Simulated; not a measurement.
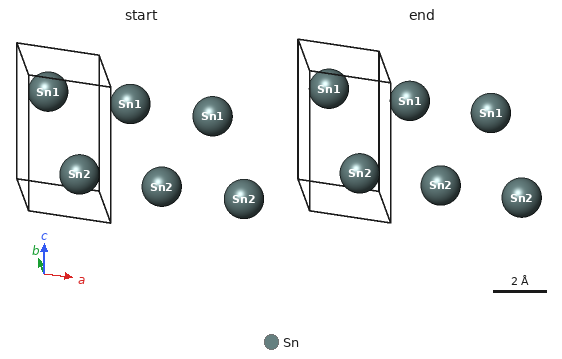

The structure of crystalline Sn (built on the hcp type) before (left) and after (right) a relaxation, at one scale.

A spheres-only model of the cell of the calculation, repeated 3 × 1 × 1 with one cell outlined, seen from a free direction.

These are results of an electronic-structure code, DFT r2SCAN, scalar-relativistic, plane waves, PAW, not measurements.

Input
```yaml
crystal:
  lattice:
    - [3.382359105, 0.0, 0.0]
    - [-1.6911795525, 2.9292089097, 0.0]
    - [0.0, 0.0, 5.5477476936]
  atoms:
    - { symbol: Sn, position: [0.3333333333, 0.6666666667, 0.75] }
    - { symbol: Sn, position: [0.6666666667, 0.3333333333, 0.25] }
basis:
  ecutwfc: 600
  ecutrho_ratio: 5
kpoints:
  mp_grid: { grid: [14, 14, 8] }
hamiltonian:
  xc: r2scan
scf:
  occupations: { method: gaussian, width: 0.05 }
output:
  forces: true
  stress: true
  eigenvalues: true
relax:
  f_tol: 0.02
  max_steps: 40
  cell: { stress_tol: 0.2, fix: [volume] }
```

### Describe what moved and what it gained.

Over 3 accepted moves (5 points after the start) the energy falls by 7.9 meV per atom. All forces vanish by symmetry, so only the cell relaxes. Pressure: −0.78 GPa at the start and −0.91 GPa at the end. The line search rejected the trial step at point 2 of the run. The SCF was repeated once at an unchanged geometry on a basis and grid sized afresh for the cell, which shifted the energy by less than 0.05 meV per atom at most. No atom moves by more than 0.005 Å relative to the cell. The drawn cell changes at constant volume: a = b 3.382 → 3.331 Å (−1.5 %), c 5.548 → 5.719 Å (+3.1 %). Near-neighbour distances that change, for instance: Sn1–Sn2 3.392 → 3.446 Å, Sn1–Sn1 3.382 → 3.331 Å. The space group stays P6_3/mmc (No. 194). The run took of the order of 80 core-seconds on a shared host.
